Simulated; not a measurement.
# Two self-consistent states of EuY2Ge2

An SCF can end in more than one state. Here EuY2Ge2, a cell made from a known one by substitution, is run from each state found earlier: which lies lowest, and what else changes?

Program: an electronic-structure code. Level of theory: DFT, r2SCAN, with U_eff = 5.6 eV on Eu f, plane waves, PAW. These are calculated values, not measurements.

### 1 Geometry

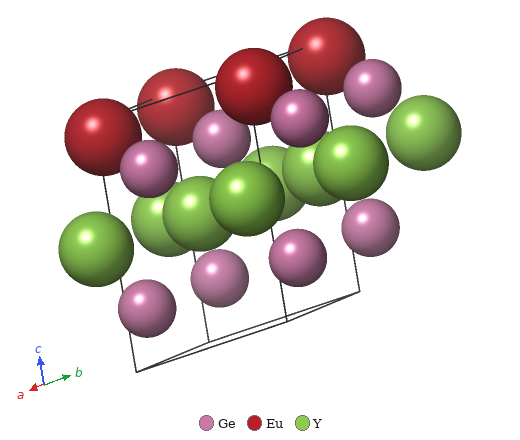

Viewed slightly off an axis; germanium pink, europium red, yttrium green. 2×2×1 cells are drawn.

Cell: a = 4.512 Å, b = 4.330 Å, c = 7.072 Å, α = 69.76°, β = 68.50°, γ = 88.18°. Nearest neighbours (Å): Ge1: 4 Y at 2.71 to 3.05, 1 Ge at 2.89; Ge2: 4 Y at 2.47 to 2.84; Eu3: 8 Ge at 2.87 to 3.94, 4 Y at 3.05 to 3.63; Y4: 3 Ge at 2.47 to 2.81; Y5: 4 Ge at 2.58 to 2.90, 2 Y at 2.92 to 3.01.

Its coordinates follow in the input file.

The states: A, Eu3 up (collinear spin); B, no atom with a moment over 0.3 μB (no spin polarisation). Each run reads its own saved solution as saved_state.

### 2 State A: the run

input.yaml

```yaml
crystal:
  lattice:
    - [0.069449, 4.509945, -0.100424]
    - [4.32841, 0.069449, -0.076825]
    - [2.297926, 2.419103, -6.235726]
  atoms:
    - { symbol: Ge, position: [0.379047, 0.320293, 0.236818] }
    - { symbol: Ge, position: [0.579049, 0.576621, 0.769] }
    - { symbol: Eu, position: [0.060099, 0.068497, 0.936721] }
    - { symbol: "Y", position: [0.745809, 0.242263, 0.534971] }
    - { symbol: "Y", position: [0.249651, 0.690358, 0.526378] }
kpoints:
  mp_grid: { grid: [4, 5, 3], shift: [0.0, 0.5, 0.0] }
magnetization:
  spin_polarized: true
scf:
  occupations: { method: fermi_dirac }
  lower_state_search: "off"
  max_iter: 200
hamiltonian:
  pseudopotentials: { kind: paw }
  xc: r2scan
  hubbard:
    projectors: all-electron-ortho-atomic
    sites: [{ species: Eu, l: f, u_eff: 5.6 }]
basis:
  ecutwfc: 500
  fft_grid_basis: typed
output:
  forces: true
  stress: true
  eigenvalues: true
  populations: true
  elf: true
  write_potential: true
  volumetric_format: npy
  dos:
    e_range: [-12, 8]
    de: 0.05
    projected: { site_lists: { Eu: [Eu], Ge: [Ge], "Y": ["Y"] } }
checkpoint:
  read: saved_state
```

The program printed, shortened:

```text
Warning: RAYON_NUM_THREADS=1 ignored (pool sized by the plan → 1); use --threads N
Ge: projections on atomic orbitals take those of the free atom [Ar] 3d10 4s2 4p2, of charge +0.00 (hamiltonian.pseudopotentials.projection_atoms); the dataset's partial waves leave at most 1.2e-6 of an orbital's norm unspanned inside its sphere
Eu: projections on atomic orbitals take those of the free atom [Kr 4d10] 4f7 5s2 5p6 5d0 6s2, of charge +0.00 (hamiltonian.pseudopotentials.projection_atoms); the dataset's partial waves leave at most 1.0e-3 of an orbital's norm unspanned inside its sphere
Y: projections on atomic orbitals take those of the free atom [Ar 3d10] 4s2 4p6 4d1 5s2, of charge +0.00 (hamiltonian.pseudopotentials.projection_atoms); the dataset's partial waves leave at most 3.7e-6 of an orbital's norm unspanned inside its sphere
band count auto-derived: 43 (N_el = 67.0; filled up to band 34; 41 by the electrons, moments and atoms)
[...]
Pseudopotentials: kind: paw
Pseudopotential: Ge, paw, valence charge 14, recommended cutoff 500 eV (meta_gga), Ge.paw
Pseudopotential: Eu, paw, valence charge 17, recommended cutoff 500 eV (meta_gga), Eu.paw
Pseudopotential: Y, paw, valence charge 11, recommended cutoff 500 eV (meta_gga), Y.paw
Functional definition: r2SCAN
[...]
Crystal: 5 atoms, lattice volume = 119.878 Å³
[...]
SCF converged after 9 iterations
Magnetization: 7.2209 μB (37.1104 up, 29.8896 down)
Absolute magnetization: 7.7108 μB (∫|ρ↑−ρ↓|, with the PAW one-centre terms)
Spin contamination: 0.2006 ħ² per cell (⟨S²⟩ above its minimum at these occupations)
Per-site moments (μB) at R_I (Å): [(-0.06753948550577409, 1.1170661482922515), (-0.03605323880923879, 1.0168594231674493), (6.908444242301526, 1.18228794343579), (0.014588235356113644, 1.0168594231674493), (0.019784950653841255, 1.0624180379839767)]
Free energy (F): -25105.606431 eV
[...]
E sigma→0 (E₀):  -25105.561290 eV
Entropy (-TS):   -0.090281 eV (-18.056 meV/atom)
Fermi energy:    11.652579 eV
[...]
--- Forces (eV/Å), atoms counted from 1 ---
  atom   1  Ge     0.64571183     0.51568561     1.22892231
  atom   2  Ge     2.95338476     1.90631372    -3.78817222
  atom   3  Eu    -1.30614124    -0.99724491    -3.15051517
  atom   4  Y     -2.91298916    -0.03521038     3.40902518
  atom   5  Y      0.62000117    -1.38951517     2.30044736
[...]
--- Stress (GPa, compression-positive) ---
       21.174775       0.111599      -0.614580
        0.111599      16.635090       1.011721
       -0.614580       1.011721      14.060110
  P = ⅓ Tr σ = 17.2900 GPa (172.900 kbar)
--- Band table (eV; the first three rows and the last of 62) ---
[...]
Occupation matrices written to <dir>
--- Löwdin populations: 5 sites ---
  site symbol       q [e]    m [muB]
     0     Ge     14.3658    -0.1185
     1     Ge     14.3234    -0.0651
     2     Eu     16.8435     7.2498
     3      Y     10.6653     0.0670
     4      Y     10.6957     0.0770
  spilling = 0.001585 (of n_electrons = 67.000000)
```

Run time: 69 s. Hardware: 1 thread of an x86-64 CPU, shared host; peak memory 1.1 GiB.

### 3 State A: levels and charges

States per cell by energy window, from dos.tsv and pdos.tsv (tetrahedra; eV from the Fermi level):

```csv
from,to,total,up,down,Eu d,Eu f,Ge s,Ge p,Y d
-8.0,-7.0,1.92,0.98,0.94,0.12,0.01,1.17,0.09,0.32
-7.0,-6.0,0.00,0.00,0.00,0.00,0.00,0.00,0.00,0.00
-6.0,-5.0,0.00,0.00,0.00,0.00,0.00,0.00,0.00,0.00
-5.0,-4.0,0.00,0.00,0.00,0.00,0.00,0.00,0.00,0.00
-4.0,-3.0,1.84,1.05,0.79,0.12,0.04,0.01,0.87,0.47
-3.0,-2.0,6.31,4.59,1.72,0.27,2.95,0.03,1.67,1.03
-2.0,-1.0,6.92,5.44,1.50,0.32,3.89,0.06,1.47,0.95
-1.0,0.0,3.92,1.93,1.98,0.53,0.08,0.05,1.58,1.43
0.0,1.0,3.32,1.93,1.39,0.41,0.03,0.05,0.44,2.17
1.0,2.0,2.62,1.14,1.48,0.55,0.01,0.04,0.25,1.57
```

The bands computed are complete only to about 2.7 eV above the Fermi level.

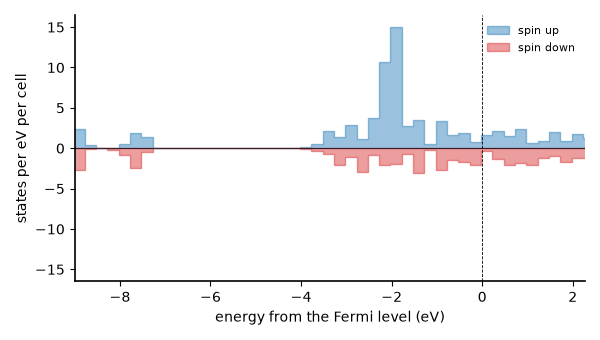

Density of states by spin, in bins of 0.25 eV.

Gathered by element (positive charge: electrons given up): Löwdin charges also hold the electrons that the projection spills.

```csv
element,atoms,Löwdin charge (e),"sphere moment, size (μB)"
Ge,2,-0.37 to -0.33,0.04 to 0.07
Eu,1,+0.16,6.91
Y,2,+0.30 to +0.34,0.01 to 0.02
```

Löwdin charges rest on a small set of atomic orbitals that misses 0.2 % of the electrons, so they need not add up to the cell's charge and can differ from Bader's even in sign.

Occupation eigenvalues of the Hubbard shells:

```csv
atom,shell,spin,eigenvalues
Eu3,f,up,0.99 0.99 0.99 0.99 0.99 0.99 1.00
Eu3,f,down,0.00 0.00 0.00 0.00 0.00 0.00 0.00
```

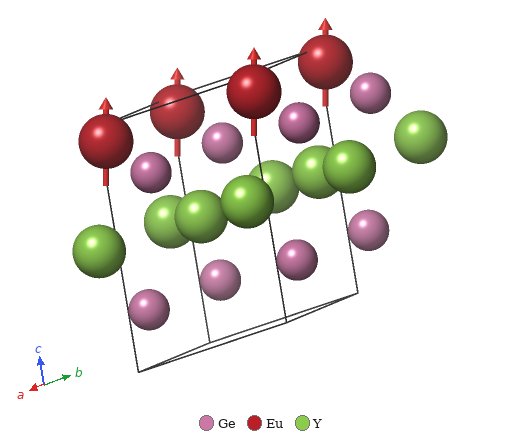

Site moments over 0.3 μB, as arrows (short ones can be hidden in their spheres; values hang on how the density is shared out, so they can differ from the log's spheres): up red, down blue; without spin-orbit coupling their axis is free, so they are drawn up the page.

### 4 Run from state B

Changes to input.yaml since step 2:

```diff
@@ -14,3 +14,3 @@
 magnetization:
-  spin_polarized: true
+  spin_polarized: false
 scf:
```

The program printed, shortened:

```text
Warning: RAYON_NUM_THREADS=1 ignored (pool sized by the plan → 1); use --threads N
Ge: projections on atomic orbitals take those of the free atom [Ar] 3d10 4s2 4p2, of charge +0.00 (hamiltonian.pseudopotentials.projection_atoms); the dataset's partial waves leave at most 1.2e-6 of an orbital's norm unspanned inside its sphere
Eu: projections on atomic orbitals take those of the free atom [Kr 4d10] 4f7 5s2 5p6 5d0 6s2, of charge +0.00 (hamiltonian.pseudopotentials.projection_atoms); the dataset's partial waves leave at most 1.0e-3 of an orbital's norm unspanned inside its sphere
Y: projections on atomic orbitals take those of the free atom [Ar 3d10] 4s2 4p6 4d1 5s2, of charge +0.00 (hamiltonian.pseudopotentials.projection_atoms); the dataset's partial waves leave at most 3.7e-6 of an orbital's norm unspanned inside its sphere
[...]
[... 1 set-up line as earlier in the session ...]
[...]
SCF converged after 60 iterations
Free energy (F): -25097.770057 eV
[...]
E sigma→0 (E₀):  -25097.713579 eV
Entropy (-TS):   -0.112957 eV (-22.591 meV/atom)
Fermi energy:    12.004666 eV
[...]
--- Forces (eV/Å), atoms counted from 1 ---
  atom   1  Ge     0.53154876     0.51821929     1.72435022
  atom   2  Ge     2.65042803     1.61008194    -4.23597112
  atom   3  Eu    -1.02336151    -0.80767351    -3.41548828
  atom   4  Y     -2.90379732     0.04313539     3.46948723
  atom   5  Y      0.74516094    -1.36372136     2.45767897
[...]
--- Stress (GPa, compression-positive) ---
       16.989012       0.325258      -0.074617
        0.325543      11.492823       0.950974
       -0.075508       0.952847      12.864592
  P = ⅓ Tr σ = 13.7821 GPa (137.821 kbar)
--- Band table (eV; the first three rows and the last of 31) ---
[...]
Occupation matrices written to <dir>
--- Löwdin populations: 5 sites ---
  site symbol       q [e]
     0     Ge     14.3558
     1     Ge     14.2799
     2     Eu     16.7509
     3      Y     10.7212
     4      Y     10.7526
  spilling = 0.002083 (of n_electrons = 67.000000)
```

It took 4.6 min on 1 thread of an x86-64 CPU, shared host; peak memory 0.94 GiB.

### 5 State B: levels and charges

States per cell by energy window, from dos.tsv and pdos.tsv (tetrahedra; eV from the Fermi level):

```csv
from,to,total,Eu d,Eu f,Ge s,Ge p,Y d
-8.0,-7.0,1.64,0.11,0.02,1.01,0.07,0.27
-7.0,-6.0,6.00,0.00,5.95,0.02,0.00,0.01
-6.0,-5.0,0.00,0.00,0.00,0.00,0.00,0.00
-5.0,-4.0,0.03,0.00,0.00,0.00,0.01,0.01
-4.0,-3.0,2.86,0.25,0.01,0.02,1.37,0.72
-3.0,-2.0,3.10,0.38,0.02,0.02,1.58,0.87
-2.0,-1.0,3.91,0.67,0.02,0.07,1.71,1.14
-1.0,0.0,2.89,0.56,0.06,0.03,0.82,1.22
0.0,1.0,11.09,0.91,7.24,0.06,0.48,2.14
```

The bands computed are complete only to about 1.5 eV above the Fermi level.

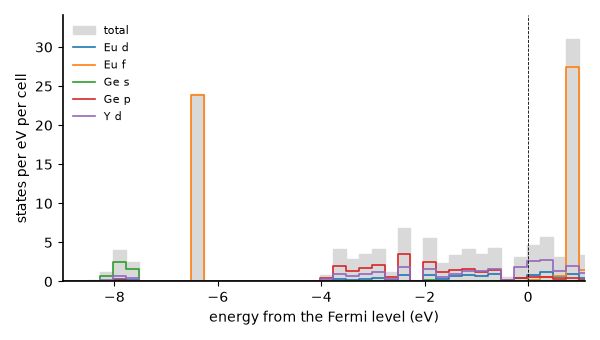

Total and projected density of states, in bins of 0.25 eV.

By element, from the tables in the log (a charge is positive for electrons lost): Löwdin charges also hold the electrons that the projection spills.

```csv
element,atoms,Löwdin charge (e)
Ge,2,-0.36 to -0.28
Eu,1,+0.25
Y,2,+0.25 to +0.28
```

The Löwdin projection spills 0.2 % of the electrons and depends on the orbitals chosen; where it disagrees with Bader's partition, neither is an observable.

Occupation eigenvalues of the Hubbard shells:

```csv
atom,shell,spin,eigenvalues
Eu3,f,each,0.01 0.01 0.01 0.03 1.00 1.00 1.00
```

### 6 Comparison

```csv
state,free energy (meV/atom),largest site moment (μB),size of the net moment (μB/cell),gap (eV),pressure (GPa),largest force (eV/Å),SCF cycles
A,0.0,6.91,7.22,metal,17.3,5.17,9
B,1567.3,–,–,metal,13.8,5.25,60
```

What this shows: State A lies lowest, 1567.3 meV per atom under state B. The atoms are far from rest (forces to 5.2 eV/Å), so order and character hold for this geometry alone. At the same volume their pressures differ by 3.5 GPa. Not all runs allow spin: where it is off, the gap in energy is mostly the cost of forbidding moments, not two ends of one search.

Caveats: the k mesh is coarse for a cell without a gap; the stability of the state was not judged; open f shell without moments.
